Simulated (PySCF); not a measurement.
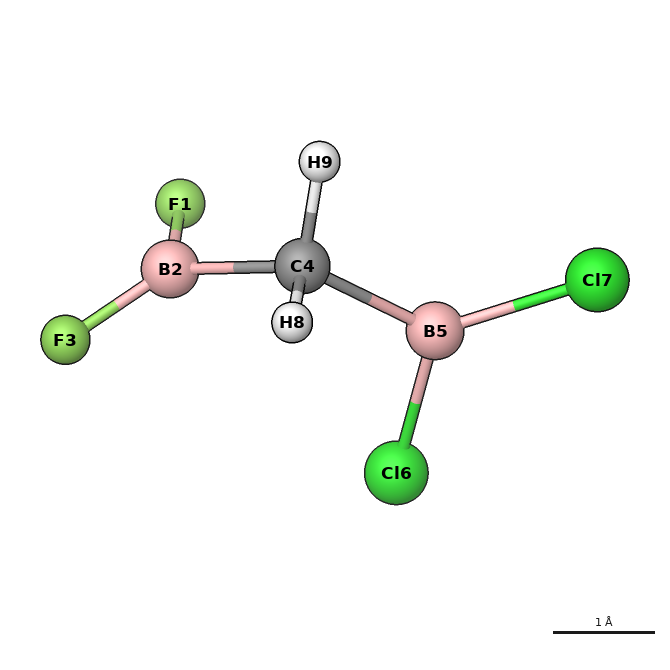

Orthographic view with a scale bar. Geometry: a frame of a GFN2-xTB molecular-dynamics simulation, not a minimum.

Write Cartesian coordinates in Å in the frame of the picture: x to the right, y up, z towards the viewer, origin at the mean of the atomic positions.

```xyz
9
CH2B2Cl2F2
F   -1.26   0.90  -1.49
B   -1.36   0.25  -0.33
F   -2.40  -0.46  -0.10
C   -0.04   0.28   0.58
B    1.28  -0.37  -0.20
Cl   0.89  -1.78  -1.00
Cl   2.89   0.14   0.08
H   -0.14  -0.28   1.49
H    0.13   1.32   0.96
```

Run time: the PBE0/pcSseg-1 NMR shielding run behind this (9 atoms in its input) took 24 s of wall time on one thread (processor not recorded).
